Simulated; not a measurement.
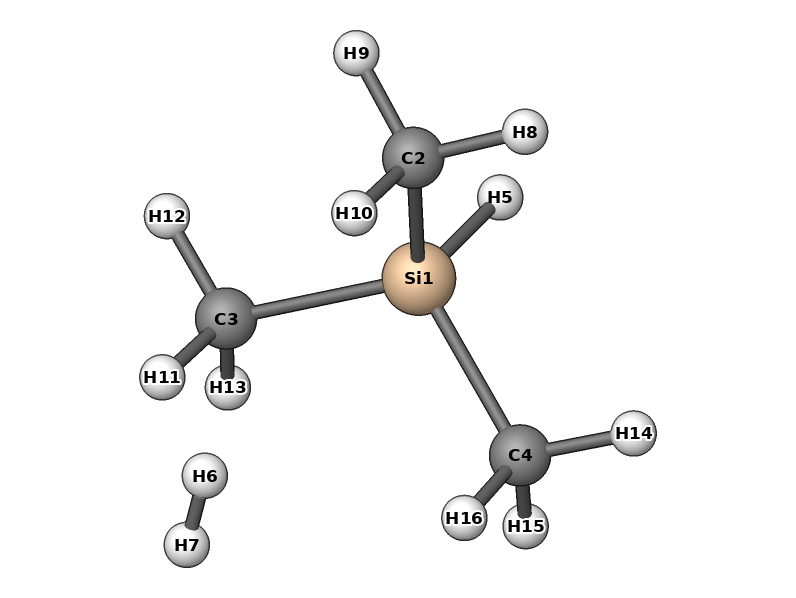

The questions are on Mulliken charges. The geometry was computed by an optimisation with PBE0-D4/def2-TZVP. No frequency run is at hand to confirm it as a minimum. Method: RKS PBE0-D4/def2-TZVP.

Give the Mulliken charges atom by atom.

```tsv
atom	value (e)
Si1	0.30
C2	−0.48
C3	−0.48
C4	−0.48
H5	−0.04
H6	0.00
H7	0.01
H8	0.14
H9	0.14
H10	0.13
H11	0.13
H12	0.14
H13	0.14
H14	0.14
H15	0.14
H16	0.13
```

Mulliken values depend strongly on the basis set and can even reverse the polarity of a bond.

The PBE0-D4/def2-TZVP run behind this (16 atoms in its input) needed 35 s of wall time on 8 threads of Arm Neoverse V1. The host was shared, so the time is rough. The program was a development build.
